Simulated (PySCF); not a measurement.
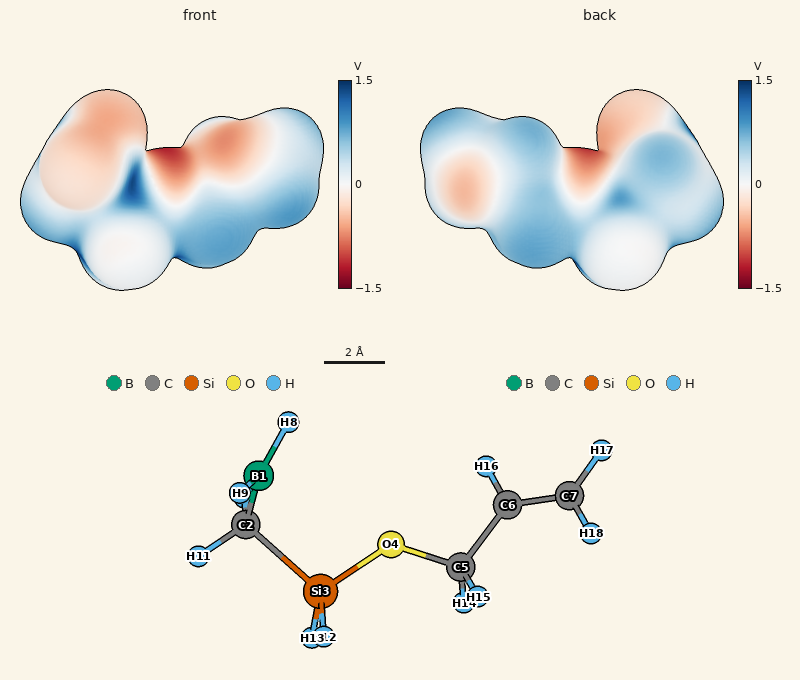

*C₄H₁₁BOSi (SMILES BC[SiH2]OCC=C). The molecular electrostatic potential painted on the density surface at 0.002 e/bohr³, seen from the front and from behind; the colour scale runs from red (negative) to blue (positive). The bare structure is drawn below in the same view.*

Geometry: GFN2-xTB.

The calculation used PySCF 2.14.0, B3LYP/def2-SVPD, SCF density, gas phase.

```xyz
18

B    -2.6731    1.1119    0.1564
C    -2.6745   -0.2056   -0.6502
Si   -1.1567   -1.2239   -0.1054
O     0.1114   -0.2772   -0.4350
C     1.4778   -0.5641   -0.3033
C     2.2876    0.5634   -0.8647
C     3.3593    1.0739   -0.2899
H    -2.1843    2.0820   -0.2795
H    -3.1445    1.1392    1.2291
H    -2.6079   -0.0737   -1.7284
H    -3.5236   -0.8535   -0.4439
H    -1.1858   -1.5963    1.3154
H    -1.0895   -2.4742   -0.8815
H     1.7063   -1.4892   -0.8528
H     1.7233   -0.7331    0.7516
H     1.9175    0.9494   -1.8040
H     3.9179    1.8751   -0.7417
H     3.7302    0.7023    0.6513
```

Question: Where is the surface potential most negative and most positive?

Answer: The most negative region (about −1.1 V) lies over O4, the most positive (about +1.4 V) over B1 and Si3. O4 is a likely acceptor of a hydrogen bond.

Cost: the TDDFT B3LYP/def2-SVPD run behind this (18 atoms in its input) took 98 s on one thread of Arm Neoverse N1, with a peak memory of 0.94 GiB. The host was shared with other jobs, which can slow a run.
